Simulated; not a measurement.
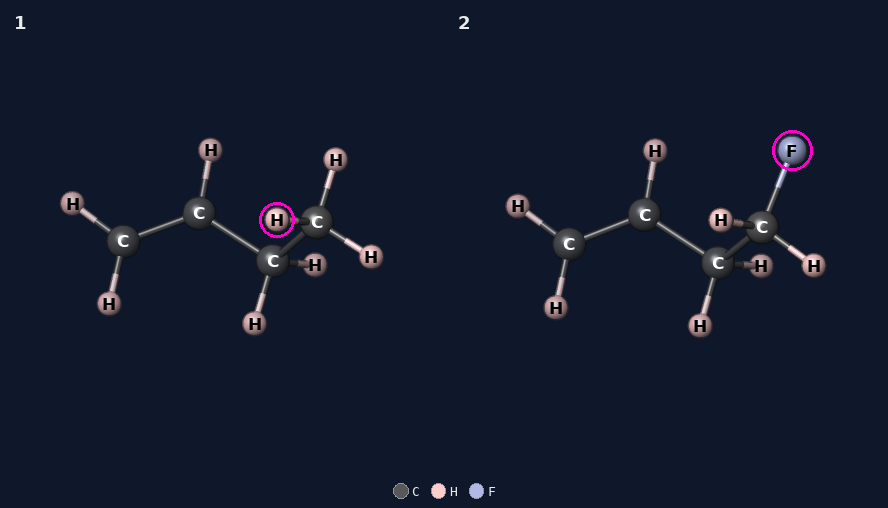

2 molecules with one skeleton, seen from the same side and at one scale; the atom that differs is circled. Charge 0, singlet. Computed geometries: PBE0-D4/def2-TZVP optimisations, one conformation each. Properties computed with an electronic-structure code.

One atom differs, called X below: H in panel 1, F in panel 2. Their formulas are C4H8 (`C=CCC`), C4H7F (`C=CCCF`).

> In which is the dipole moment larger (PBE0-D4/def2-TZVP)?

In panel 2 (X = F).

> In which is the length of X–C larger (PBE0-D4/def2-TZVP)?

In panel 2 (X = F).

Give the values. With PBE0-D4/def2-TZVP: length of X–C (Å), angle C–C–X (°), dipole moment (D), harmonic zero-point energy (kJ/mol). With PBE0-D4/def2-SVP: HOMO energy (Kohn–Sham orbital) (eV), HOMO–LUMO gap (eV).

```json
{"quantity": "length of X–C (Å)", "1 (H)": "1.092", "2 (F)": "1.386", "2 − 1": "+0.294"}
{"quantity": "angle C–C–X (°)", "1 (H)": "110.9", "2 (F)": "110.1", "2 − 1": "−0.8"}
{"quantity": "dipole moment (D)", "1 (H)": "0.41", "2 (F)": "1.67", "2 − 1": "+1.26"}
{"quantity": "harmonic zero-point energy (kJ/mol)", "1 (H)": "284.9", "2 (F)": "267.2", "2 − 1": "−17.7"}
{"quantity": "HOMO energy (Kohn–Sham orbital) (eV)", "1 (H)": "−7.32", "2 (F)": "−7.53", "2 − 1": "−0.21"}
{"quantity": "HOMO–LUMO gap (eV)", "1 (H)": "7.96", "2 (F)": "7.92", "2 − 1": "−0.04"}
```

Wall time of the runs with 12 atoms in the input: PBE0-D4/def2-SVP single point (2 runs), 0.75 to 0.85 s each; PBE0-D4/def2-TZVP relaxation (2 runs), 19 to 21 s each; PBE0-D4/def2-TZVP vibrational analysis (2 runs), 1.8 to 1.9 min each. They ran on 2 to 4 threads of Arm Neoverse V2 (where recorded). This isn't a like-for-like benchmark. Some hosts were shared, and the program was a development build.
